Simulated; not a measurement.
# Simulated STM of Pt(110)-(1x2)-La surface alloy

Aim: Tersoff-Hamann images and vacuum spectra of Pt(110)-(1x2)-La surface alloy.

Main program and level: unnamed code; plane-wave DFT, PBE-D3(BJ), built-in PAW, in the first sound run; inputs show where later runs differ.

### Step 1. Starting point

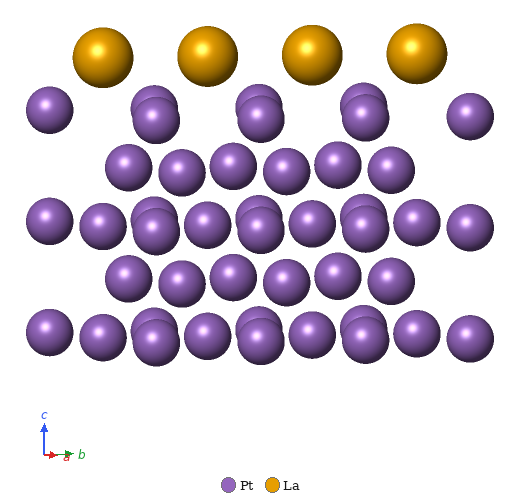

The starting structure, seen from the side, with the c axis up (platinum purple, lanthanum orange). 1×3×1 cells are drawn. Some periodic images of atoms are drawn too.

The cell holds 10 atoms: 9 Pt and 1 La. Cell: a = 7.840 Å, b = 2.772 Å, c = 23.980 Å, α = 90.0°, β = 90.0°, γ = 90.0°. Vacuum lies along c.

### Step 2. Relaxing the slab

The structure is relaxed first, because levels and dipoles at a surface follow the positions of the outer atoms.

input.yaml reads:

```yaml
crystal:
  lattice:
    - [7.84, 0.0, 0.0]
    - [0.0, 2.7718585823, 0.0]
    - [0.0, 0.0, 23.9797171645]
  atoms:
    - { symbol: Pt, position: [0.0, 0.0, 0.3544662325] }
    - { symbol: Pt, position: [0.5, 0.0, 0.3544662325] }
    - { symbol: Pt, position: [0.25, 0.5, 0.4122621307] }
    - { symbol: Pt, position: [0.75, 0.5, 0.4122621307] }
    - { symbol: Pt, position: [0.0, 0.0, 0.4700580288] }
    - { symbol: Pt, position: [0.5, 0.0, 0.4700580288] }
    - { symbol: Pt, position: [0.25, 0.5, 0.527853927] }
    - { symbol: Pt, position: [0.75, 0.5, 0.527853927] }
    - { symbol: Pt, position: [0.0, 0.0, 0.5856498251] }
    - { symbol: La, position: [0.5, 0.0, 0.6455337675] }
kpoints:
  mp_grid: { grid: [4, 10, 1] }
hamiltonian:
  xc: pbe
  dispersion: d3bj
scf:
  occupations: { method: fermi_dirac, width: 0.1 }
  convergence: { dr2_threshold: 1.0e-08 }
efield:
  axis: 3
  dipole_correction: true
  ramp_position: 0.97
  ramp_width: 0.06
relax:
  f_tol: 0.015
  max_steps: 90
  constraints: [{ sites: [0, 1, 2, 3] }]
output:
  write_potential: true
  write_density: true
  volumetric_format: npy
```

Run with:

```
$ dft run input.yaml --threads 4 --pin off --max-ram 6144MiB --backend cpu --events-out ev --progress --plain --runs-dir out
```

Numbers of over 12 decimals in the logs are rounded to 6 here.

What it wrote:

```text
Engine: dft, x86_64-unknown-linux-gnu
Pseudopotentials: kind: paw
Pseudopotential: Pt, paw, valence charge 18, recommended cutoff 420 eV (normal), Pt.paw
Pseudopotential: La, paw, valence charge 11, recommended cutoff 420 eV (normal), La.paw
Functional definition: PBE
  parameter kappa = 0.804
  parameter beta = 0.066725
  exchange = pbe_x(kappa = kappa, mu = beta*pi^2/3)
  correlation = pbe_c(beta = beta)
Crystal: 10 atoms, lattice volume = 521.112 Å³
Basis set: ecut = 420 eV, 10215 PW (Γ), exchange–correlation on 108×40×324 points (8 copies of the dense FFT grid, shifted against one another)
Bands: 104, of which v1, the nominal top of the filled ones, is band 87 counted from 1 (86 counted from 0)
Symmetry: 4 space group operations
Space group: Pmm2 (ITA 25), of the structure as read, at distance tolerance 8.0e-5 Å
k-points: 18 of 40
Non-local potential: Pt, projectors of the file, l = 0: 3, l = 1: 2, l = 2: 2, l = 3: 1
Non-local potential: La, projectors of the file, l = 0: 3, l = 1: 2, l = 2: 2, l = 3: 3
PAW form: soft (Blöchl's): semilocal exchange-correlation on the pseudo side does not see the compensation charge
PAW one-centre angular grid: Pt, 590 points (default); XC on 64 Gauss nodes
PAW one-centre angular grid: La, 590 points (default); XC on 64 Gauss nodes
Initial density: superposition of atomic densities (neutral atoms: chi_scale 0, normalization atom), corrected by the library's trained network
Initial wavefunctions: pseudopotential atomic-orbital guess
Functional: x = pbe(κ = 0.804, μ = 0.219515), c = pbe(β = 0.066725)
SCF iter   1: F=—  HF=-118957.645201 eV  |F-HF|=—  |Δ(HF+E_count)|=         —  Δρ=8.28e-3  dr2=3.80e0  ethr=1.77e-3  p=0.228 e·Å  D=7.93e-2 V/Å  ΔV_dip=-1.90 eV  dr2_dipole=1.72e0  V_vac-E_F(+/−)=3.13/5.03 eV  ⟨swp⟩=7.9  Hψ=7726  notcnv=0
efield: sawtooth ramp at fractional position 0.9700 (set: `efield.ramp_position`, or a place that a band, a saddle search or an elastic batch's reference lends), width 0.0600; the density the first Hamiltonian is built on has a dipole p = 0.228 e·Å; the dipole correction subtracts the counter field D = 7.93e-2 V/Å, which shifts the + side's vacuum level by -1.90 eV against the − side's; the planar-averaged density in the ramp window peaks in size at 3.3e-5 e/Å³
preconditioner: auto → LDOS  [metal: Δε(μ)=0.019 eV  Ē_g=5.614 eV  σ=0.100 eV  W_gap=0.05  n_scr=78 (ndim 8)  ℏωp=16.2 eV  f_vac=0.598  D(μ)=17.14/eV (n_scr^D=114)  β→1.0]
SCF iter   2: F=—  HF=-118957.553962 eV  |F-HF|=—  |Δ(HF+E_count)|=   9.12e-2  Δρ=4.33e-3  dr2=1.35e-1  ethr=1.77e-3  p=0.309 e·Å  D=1.07e-1 V/Å  ΔV_dip=-2.57 eV  dr2_dipole=2.31e-3  V_vac-E_F(+/−)=2.80/5.37 eV  ⟨swp⟩=2.0  Hψ=2361  notcnv=0  defer=10
SCF iter   3: F=—  HF=-118957.550569 eV  |F-HF|=—  |Δ(HF+E_count)|=   3.39e-3  Δρ=2.32e-3  dr2=7.21e-2  ethr=7.81e-5  p=0.309 e·Å  D=1.07e-1 V/Å  ΔV_dip=-2.57 eV  dr2_dipole=3.00e-4  V_vac-E_F(+/−)=2.74/5.31 eV  ⟨swp⟩=2.1  Hψ=3062  notcnv=0  defer=10
SCF iter   4: F=—  HF=-118957.543273 eV  |F-HF|=—  |Δ(HF+E_count)|=   7.30e-3  Δρ=1.01e-3  dr2=1.06e-2  ethr=4.16e-5  p=0.316 e·Å  D=1.10e-1 V/Å  ΔV_dip=-2.63 eV  dr2_dipole=2.64e-5  V_vac-E_F(+/−)=2.74/5.37 eV  ⟨swp⟩=2.0  Hψ=3015  notcnv=0  defer=10
SCF iter   5: F=—  HF=-118957.543464 eV  |F-HF|=—  |Δ(HF+E_count)|=   1.92e-4  Δρ=4.15e-4  dr2=4.33e-3  ethr=6.12e-6  p=0.319 e·Å  D=1.11e-1 V/Å  ΔV_dip=-2.65 eV  dr2_dipole=7.63e-7  V_vac-E_F(+/−)=2.72/5.38 eV  ⟨swp⟩=2.1  Hψ=2714  notcnv=0  defer=10
SCF iter   6: F=—  HF=-118957.543050 eV  |F-HF|=—  |Δ(HF+E_count)|=   4.14e-4  Δρ=1.78e-4  dr2=3.72e-4  ethr=2.50e-6  p=0.320 e·Å  D=1.11e-1 V/Å  ΔV_dip=-2.67 eV  dr2_dipole=2.13e-6  V_vac-E_F(+/−)=2.72/5.39 eV  ⟨swp⟩=2.0  Hψ=2668  notcnv=0  defer=10
SCF iter   7: F=—  HF=-118957.543027 eV  |F-HF|=—  |Δ(HF+E_count)|=   2.29e-5  Δρ=7.30e-5  dr2=8.38e-5  ethr=2.15e-7  p=0.321 e·Å  D=1.11e-1 V/Å  ΔV_dip=-2.67 eV  dr2_dipole=1.47e-6  V_vac-E_F(+/−)=2.72/5.39 eV  ⟨swp⟩=2.2  Hψ=2911  notcnv=0  defer=10
SCF iter   8: F=—  HF=-118957.543041 eV  |F-HF|=—  |Δ(HF+E_count)|=   1.41e-5  Δρ=4.40e-5  dr2=2.56e-5  ethr=4.84e-8  p=0.320 e·Å  D=1.11e-1 V/Å  ΔV_dip=-2.67 eV  dr2_dipole=2.59e-7  V_vac-E_F(+/−)=2.72/5.39 eV  ⟨swp⟩=2.0  Hψ=2714  notcnv=0  defer=10
SCF iter   9: F=—  HF=-118957.543030 eV  |F-HF|=—  |Δ(HF+E_count)|=   1.16e-5  Δρ=1.68e-5  dr2=4.56e-6  ethr=1.48e-8  p=0.320 e·Å  D=1.11e-1 V/Å  ΔV_dip=-2.67 eV  dr2_dipole=4.71e-8  V_vac-E_F(+/−)=2.72/5.39 eV  ⟨swp⟩=2.0  Hψ=2720  notcnv=0  defer=10
SCF iter  10: F=—  HF=-118957.543536 eV  |F-HF|=—  |Δ(HF+E_count)|=   5.07e-4  Δρ=7.76e-6  dr2=5.17e-7  ethr=2.64e-9  p=0.320 e·Å  D=1.11e-1 V/Å  ΔV_dip=-2.67 eV  dr2_dipole=1.77e-9  V_vac-E_F(+/−)=2.72/5.39 eV  ⟨swp⟩=2.0  Hψ=2737  notcnv=0  defer=10
SCF iter  11: F=—  HF=-118957.543537 eV  |F-HF|=—  |Δ(HF+E_count)|=   4.29e-7  Δρ=3.07e-6  dr2=1.19e-7  ethr=2.99e-10  p=0.320 e·Å  D=1.11e-1 V/Å  ΔV_dip=-2.67 eV  dr2_dipole=7.47e-9  V_vac-E_F(+/−)=2.72/5.39 eV  ⟨swp⟩=2.0  Hψ=2782  notcnv=0  defer=10
SCF iter  12: F=—  HF=-118957.543537 eV  |F-HF|=—  |Δ(HF+E_count)|=   1.08e-7  Δρ=1.39e-6  dr2=2.78e-8  ethr=6.86e-11  p=0.320 e·Å  D=1.11e-1 V/Å  ΔV_dip=-2.67 eV  dr2_dipole=5.31e-9  V_vac-E_F(+/−)=2.72/5.39 eV  ⟨swp⟩=2.4  Hψ=2632  notcnv=0  defer=10
SCF iter  13: F=-118957.543537 eV  HF=-118957.543537 eV  |F-HF|=6.55e-10  |Δ(HF+E_count)|=   1.57e-8  Δρ=6.46e-7  dr2=5.35e-9  ethr=5.78e-12  p=0.320 e·Å  D=1.11e-1 V/Å  ΔV_dip=-2.67 eV  dr2_dipole=1.38e-9  V_vac-E_F(+/−)=2.72/5.39 eV  ⟨swp⟩=9.3  Hψ=12819  notcnv=0
SCF 1 converged in 13 iterations: F = -118957.543537 eV  dr2 = 5.35e-9
  greatest PAW one-centre occupation: 1.000 electrons in one spin orbital (limit 2), on the Pt atom at site 5 (counted from 0), in its partial waves of l = 0
relax step   1: F+E_penalty+E_count = -118957.54353676 eV  Δ(F+E_penalty+E_count) = +0.000e0 eV  max|allowed force component| = 1.984e0 eV/Å  Δτ_max = 0.0000 Å  (13 SCF iters, accepted)
Initial density: handed on by an earlier stage of this run
Initial wavefunctions: those handed on with the density
iter 1 solved again at ethr=5.30e-4 eV; its pass at ethr=3.10e-3 eV (dr2=9.17e-1 eV) is discarded
SCF iter   1: F=—  HF=-118958.373077 eV  |F-HF|=—  |Δ(HF+E_count)|=         —  Δρ=7.60e-3  dr2=8.82e-1  ethr=5.30e-4  p=0.320 e·Å  D=1.11e-1 V/Å  ΔV_dip=-2.67 eV  dr2_dipole=1.82e-1  V_vac-E_F(+/−)=2.73/5.40 eV  ⟨swp⟩=1.2  Hψ=6838  notcnv=0  defer=7
[...]
relax step   5: F+E_penalty+E_count = -118959.55796979 eV  Δ(F+E_penalty+E_count) = -2.586e-1 eV  max|allowed force component| = 6.605e-1 eV/Å  Δτ_max = 0.1978 Å  (12 SCF iters, accepted)
[...]
relax step   6: F+E_penalty+E_count = -118959.65571058 eV  Δ(F+E_penalty+E_count) = -9.774e-2 eV  max|allowed force component| = 1.167e-1 eV/Å  Δτ_max = 0.2000 Å  (12 SCF iters, accepted)
[...]
relax step   7: F+E_penalty+E_count = -118959.65781994 eV  Δ(F+E_penalty+E_count) = -2.109e-3 eV  max|allowed force component| = 1.666e-1 eV/Å  Δτ_max = 0.0402 Å  (10 SCF iters, accepted)
SCF iter   1: F=—  HF=-118959.660231 eV  |F-HF|=—  |Δ(HF+E_count)|=         —  Δρ=6.63e-4  dr2=2.61e-3  ethr=2.53e-5  p=0.316 e·Å  D=1.10e-1 V/Å  ΔV_dip=-2.63 eV  dr2_dipole=7.58e-5  V_vac-E_F(+/−)=2.75/5.38 eV  ⟨swp⟩=2.1  Hψ=3429  notcnv=0  defer=14
efield: sawtooth ramp at fractional position 0.9700 (set: `efield.ramp_position`, or a place that a band, a saddle search or an elastic batch's reference lends), width 0.0600; the density the first Hamiltonian is built on has a dipole p = 0.316 e·Å; the dipole correction subtracts the counter field D = 1.10e-1 V/Å, which shifts the + side's vacuum level by -2.63 eV against the − side's; the planar-averaged density in the ramp window peaks in size at 6.1e-7 e/Å³
preconditioner: auto → LDOS  [metal: Δε(μ)=0.013 eV  Ē_g=5.933 eV  σ=0.100 eV  W_gap=0.03  n_scr=78 (ndim 8)  ℏωp=16.2 eV  f_vac=0.624  D(μ)=15.16/eV (n_scr^D=82)  β→1.0]
SCF iter   2: F=—  HF=-118959.660027 eV  |F-HF|=—  |Δ(HF+E_count)|=   2.05e-4  Δρ=2.11e-4  dr2=3.87e-4  ethr=1.51e-6  p=0.316 e·Å  D=1.10e-1 V/Å  ΔV_dip=-2.63 eV  dr2_dipole=1.46e-5  V_vac-E_F(+/−)=2.75/5.38 eV  ⟨swp⟩=2.0  Hψ=3060  notcnv=0  defer=14
SCF iter   3: F=—  HF=-118959.660016 eV  |F-HF|=—  |Δ(HF+E_count)|=   1.09e-5  Δρ=9.65e-5  dr2=1.29e-4  ethr=2.24e-7  p=0.316 e·Å  D=1.10e-1 V/Å  ΔV_dip=-2.63 eV  dr2_dipole=1.50e-8  V_vac-E_F(+/−)=2.75/5.38 eV  ⟨swp⟩=2.0  Hψ=2934  notcnv=0  defer=14
SCF iter   4: F=—  HF=-118959.660006 eV  |F-HF|=—  |Δ(HF+E_count)|=   9.86e-6  Δρ=4.11e-5  dr2=1.60e-5  ethr=7.45e-8  p=0.316 e·Å  D=1.10e-1 V/Å  ΔV_dip=-2.63 eV  dr2_dipole=7.84e-9  V_vac-E_F(+/−)=2.75/5.38 eV  ⟨swp⟩=2.0  Hψ=2710  notcnv=0  defer=14
SCF iter   5: F=—  HF=-118959.659984 eV  |F-HF|=—  |Δ(HF+E_count)|=   2.15e-5  Δρ=1.37e-5  dr2=3.76e-6  ethr=9.27e-9  p=0.316 e·Å  D=1.10e-1 V/Å  ΔV_dip=-2.63 eV  dr2_dipole=6.02e-8  V_vac-E_F(+/−)=2.75/5.38 eV  ⟨swp⟩=2.0  Hψ=2797  notcnv=0  defer=14
SCF iter   6: F=—  HF=-118959.660501 eV  |F-HF|=—  |Δ(HF+E_count)|=   5.17e-4  Δρ=5.61e-6  dr2=4.89e-7  ethr=2.17e-9  p=0.316 e·Å  D=1.10e-1 V/Å  ΔV_dip=-2.63 eV  dr2_dipole=8.48e-9  V_vac-E_F(+/−)=2.75/5.38 eV  ⟨swp⟩=2.1  Hψ=2567  notcnv=0  defer=14
SCF iter   7: F=—  HF=-118959.660501 eV  |F-HF|=—  |Δ(HF+E_count)|=   2.05e-7  Δρ=3.05e-6  dr2=1.15e-7  ethr=2.83e-10  p=0.316 e·Å  D=1.10e-1 V/Å  ΔV_dip=-2.63 eV  dr2_dipole=3.85e-9  V_vac-E_F(+/−)=2.75/5.38 eV  ⟨swp⟩=2.1  Hψ=2708  notcnv=0  defer=14
SCF iter   8: F=—  HF=-118959.660501 eV  |F-HF|=—  |Δ(HF+E_count)|=   9.38e-8  Δρ=1.54e-6  dr2=3.47e-8  ethr=6.67e-11  p=0.316 e·Å  D=1.10e-1 V/Å  ΔV_dip=-2.63 eV  dr2_dipole=1.26e-9  V_vac-E_F(+/−)=2.75/5.38 eV  ⟨swp⟩=1.8  Hψ=2100  notcnv=0  defer=14
SCF iter   9: F=-118959.660501 eV  HF=-118959.660501 eV  |F-HF|=1.02e-8  |Δ(HF+E_count)|=   3.42e-8  Δρ=6.00e-7  dr2=4.25e-9  ethr=5.78e-12  p=0.316 e·Å  D=1.10e-1 V/Å  ΔV_dip=-2.63 eV  dr2_dipole=4.19e-11  V_vac-E_F(+/−)=2.75/5.38 eV  ⟨swp⟩=8.3  Hψ=13645  notcnv=0
SCF 8 converged in 9 iterations: F = -118959.660501 eV  dr2 = 4.25e-9
relax step   8: F+E_penalty+E_count = -118959.66050144 eV  Δ(F+E_penalty+E_count) = -2.682e-3 eV  max|allowed force component| = 1.158e-2 eV/Å  Δτ_max = 0.0115 Å  (9 SCF iters, accepted)
NSCF: frozen V_eff on 18 k-points
the band table was solved once a step of the walk had ended and its energy, with any forces and stress, was formed, with the checks that follow a solve (8282 applications of the Hamiltonian). They found nothing against the state; the energy, forces and stress were not computed again (output.eigenvalues in the input reference)
WARN: The output density's exchange-correlation potential varies sharply where the density is thin. Do not read a vacuum level from v_tot or v_xc, or from such a field of the output density. On a cell that repeats whose density bears no net charge and no dipole along the vacuum's axis use v_es (v_loc + v_h of the components); under efield.dipole_correction with no amplitude use v_es + v_field, which holds any externa [...]
SCF converged after 9 iterations
Free energy (F): -118959.660501 eV
Harris-Foulkes:  -118959.660501 eV  (|F-HF|=1.02e-8)
Internal energy: -118959.171464 eV  (E = F + TS)
E sigma→0 (E₀):  -118959.415983 eV
Entropy (-TS):   -0.489037 eV (-48.904 meV/atom)
Fermi energy:    4.104033 eV
Dipole field:    D = 0.109732 V/Å  (p = 0.316011 e·Å, saw-weighted, corrected)
Work function:   Φ+ = 2.7517 eV   Φ− = 5.3830 eV
Levels:          The Fermi level and band energies are counted from a zero that moves with the ramp; work functions are not
--- Per-component energies (eV) ---
  E_band       = -4342.391972
  E_kinetic    = 5934.980536
  E_local      = -266320.507817  (includes V_loc(G=0)·N_el)
  E_nonlocal   = 1898.252704
  E_hartree    = 129831.447079
  E_xc         = -2492.621941
  E_vxc        = -2868.988527  (∫ρ·V_xc dr)
  E_paw        = -90504.960548  (= ΣΔE_a)
  E_vpaw       = -2663.772485  (= ΣTr[D̂ρ^β])
  E_aug_tail   = 0.001782  (compensation charges beyond the density's cutoff)
  E_efield     = 0.017338  (sawtooth field / dipole correction)
  E_vefield    = 14.743334  (∫n·V_field dr)
  E_ewald      = 102699.382074
  E_disp       = -5.162671  (pairwise vdW)
  E_smearing   = -0.489037  (= −TS)
  E_closure    = 0.000000  (closes the sum)
  Σ components = -118959.660501   (vs F -118959.660501, Δ=0.00e0)
--- Forces (eV/Å), atoms counted from 1 ---
  atom   1  Pt     0.00000000     0.00000000     0.67971322
  atom   2  Pt     0.00000000     0.00000000     0.70515987
  atom   3  Pt     0.54677073     0.00000000    -0.70067399
  atom   4  Pt    -0.54677073     0.00000000    -0.70067399
  atom   5  Pt     0.00000000     0.00000000     0.00447867
  atom   6  Pt     0.00000000     0.00000000    -0.00635074
  atom   7  Pt    -0.00617475     0.00000000    -0.00052376
  atom   8  Pt     0.00617475     0.00000000    -0.00052376
  atom   9  Pt     0.00000000     0.00000000     0.00779535
  atom  10  La     0.00000000     0.00000000     0.01158090
  max |Σ_I F_I| component: 1.82e-5 eV/Å
--- Band table (eV; the first three rows and the last of 18) ---
  k-point 0: bands = [... 83 lower, 3.6386, 3.7882, 3.8363, 3.9488, 3.9744, 4.0463, 4.1401, 4.1650, ... 13 higher]
  k-point 1: bands = [... 83 lower, 3.4128, 3.5278, 3.6878, 3.9066, 3.9837, 4.0189, 4.0264, 4.4154, ... 13 higher]
  k-point 2: bands = [... 83 lower, 3.3121, 3.6317, 3.6395, 3.9914, 4.0429, 4.3224, 4.3657, 4.9347, ... 13 higher]
  k-point 17: bands = [... 83 lower, 4.3060, 4.3065, 4.4118, 4.6522, 5.5936, 5.8885, 5.8890, 6.0218, ... 13 higher]
--- Relaxed structure (8 steps of the walk, 8 accepted, 0 SCFs on fresh bases) ---
  F+E_penalty+E_count = -118959.66050144 eV   max|allowed force component| = 1.158e-2 eV/Å
  atoms:
    - { symbol: Pt, position: [0.0, 0.0, 0.3544662325] }
    - { symbol: Pt, position: [0.5, 0.0, 0.3544662325] }
    - { symbol: Pt, position: [0.25, 0.5, 0.4122621307] }
    - { symbol: Pt, position: [0.75, 0.5, 0.4122621307] }
    - { symbol: Pt, position: [0.0, 0.0, 0.468932] }
    - { symbol: Pt, position: [0.5, 0.0, 0.474357] }
    - { symbol: Pt, position: [0.256008, 0.5, 0.533702] }
    - { symbol: Pt, position: [0.743992, 0.5, 0.533702] }
    - { symbol: Pt, position: [0.0, 0.0, 0.582335] }
    - { symbol: La, position: [0.5, 0.0, 0.603041] }
```

Wall time 2.4 min (4 threads of Intel Xeon Platinum 8488C (Sapphire Rapids), shared host); peak memory 1.8 GiB; 9.4 min of CPU time.

Step by step:

| step | energy less that of the first step (eV) | largest force component (eV/Å) |
| --- | --- | --- |
| 1 | 0.0000 | 1.9838 |
| 2 | -0.7332 | 2.1272 |
| 3 | -1.3026 | 2.0678 |
| 4 | -1.7559 | 1.6409 |
| 5 | -2.0144 | 0.6605 |
| 6 | -2.1122 | 0.1167 |
| 7 | -2.1143 | 0.1666 |
| 8 | -2.1170 | 0.0116 |

Forces are held to the 4 operations that the run works with; a distortion that breaks them can't arise in this run.

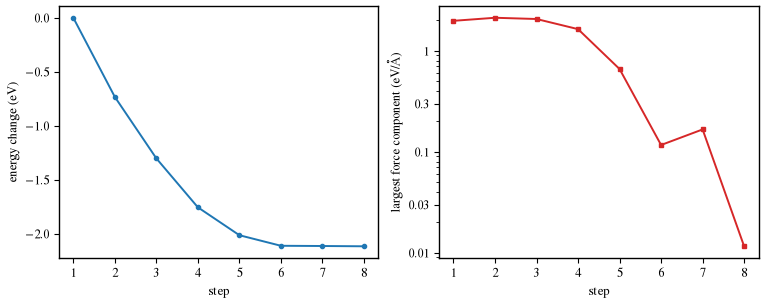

Energy and largest force along the relaxation.

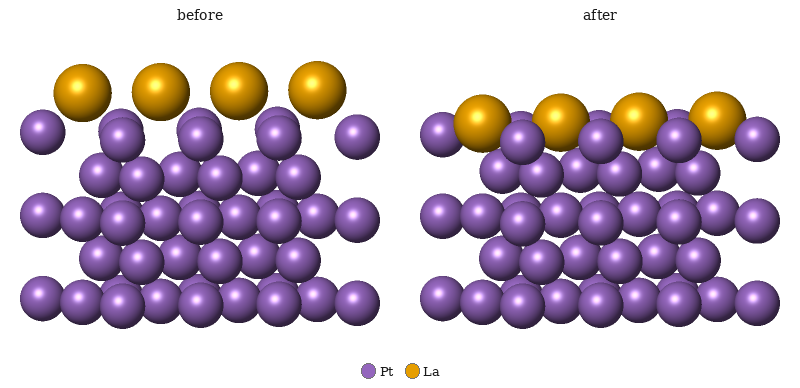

Before and after, at one scale.

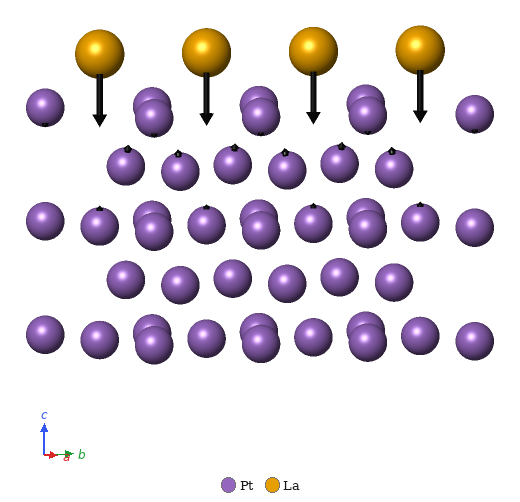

Displacements in the relaxation, exaggerated; the longest in the cell stands for 1.02 Å. 1×3×1 cells are drawn. Some periodic images of atoms are drawn too.

The atoms that moved most (Å):

```
atom      dx     dy      dz  length
La10   0.000  0.000  -1.019   1.019
 Pt7   0.047  0.000   0.140   0.148
 Pt8  -0.047  0.000   0.140   0.148
 Pt6   0.000  0.000   0.103   0.103
 Pt9   0.000  0.000  -0.079   0.079
 Pt5   0.000  0.000  -0.027   0.027
```

This step gave:

* energy at zero smearing: -118959.4160 eV
* work function, upper face: 2.752 eV
* work function, lower face: 5.383 eV
* dipole along the normal: 0.3160 e·Å
* step between the vacuum levels: -2.631 eV

The relaxation took 8 steps and lowered the energy by 2.1 eV; the largest force on the free atoms ends at 0.012 eV/Å.

The work function of the upper face is 2.75 eV.

[end of part 1 of 3]

[Logs are printed without paths, hosts, clocks, repeated set-up lines and the standing remarks that a program may print on its own settings, such as how far it seeks lower states.]

[Hosts, paths, dates, database ids (printed as entryN), source tags and the programs' standing remarks are cut or masked in the printed files.]
